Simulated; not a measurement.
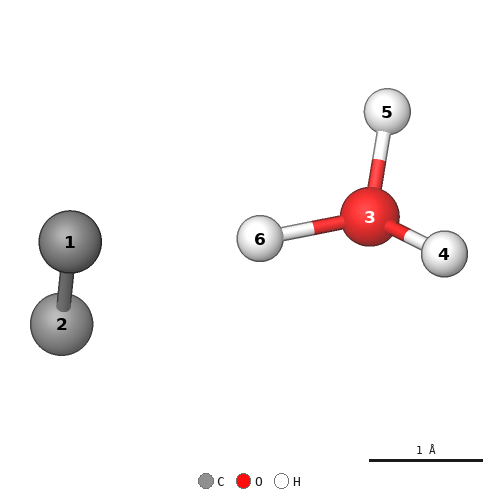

Numbered structure. The species has charge +1 and is a spin singlet. The computed structure is the end point of a PBE0-D4/def2-TZVP optimisation. No frequency run is at hand to confirm it as a minimum.

Which atoms are bonded, and how long are the bonds?

```tsv
bond	length (Å)
C1–C2	1.254
O3–H4	0.974
O3–H5	0.974
O3–H6	1.033
```

Run time: the PBE0-D4/def2-TZVP run behind this (6 atoms in its input) took 8.5 s of wall time on 2 threads of Arm Neoverse V2. The host was shared with other jobs. The program was a development build.
